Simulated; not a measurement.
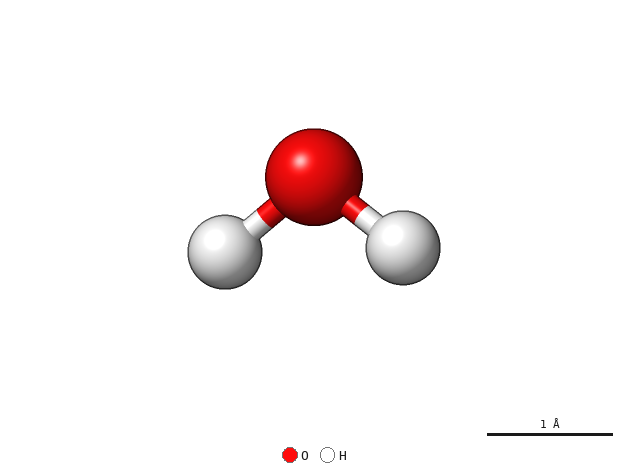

Every bond is drawn as one stick, whatever its order.

The computed structure is the end point of a PBE0-D4/def2-TZVP optimisation.

Describe the molecule.

The molecule is H2O. This geometry has C2v symmetry. Coordination: 1 O bent.

More results for the same structure follow; atom numbers are the same in all pictures, views and colours differ.

## Vibrations

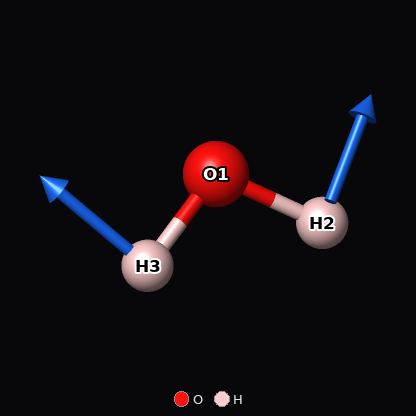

The arrows show one normal mode. Harmonic vibrations computed with RKS PBE0-D4/def2-TZVP at a stationary point of the same level.

What kind of motion is it?

Mostly H–O–H bending.

Estimate its harmonic wavenumber.

1623 cm⁻¹; it is mode 1 of 3 counted from the lowest.

## Electronic properties

Properties computed with RKS PBE0-D4/def2-TZVPP.

Give the HOMO energy (Kohn–Sham orbital) at this level.

−8.90 eV.

Give the LUMO energy (Kohn–Sham orbital) at this level.

0.85 eV.

## Charges

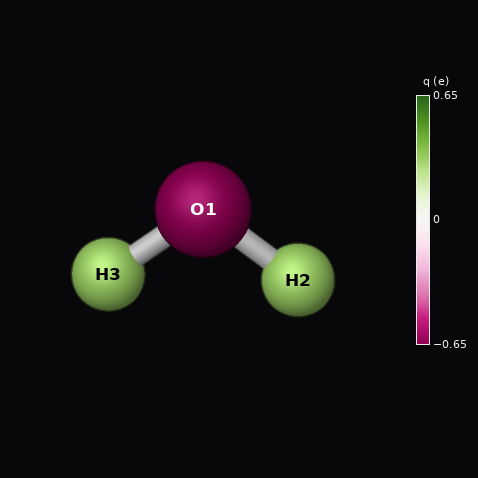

Atoms are coloured by their Mulliken charges. Method: RKS PBE0-D4/def2-TZVP.

Give the Mulliken charges atom by atom.

```csv
atom,value (e)
O1,−0.65
H2,0.32
H3,0.32
```

Mulliken values depend strongly on the basis set and can even reverse the polarity of a bond.

Wall time of the runs with 3 atoms in the input: PBE0-D4/def2-TZVPP, 0.73 s; PBE0-D4/def2-TZVP relaxation, 3.7 s; PBE0-D4/def2-TZVP vibrational analysis, 7 s. They ran on 4 threads of AMD EPYC. Launch command: `dft run in.yaml --threads 4 --pin off --events-out ev --progress --plain --max-ram 9574MiB`. This isn't a like-for-like benchmark. The hosts were shared, so the times are rough. The program was a development build.
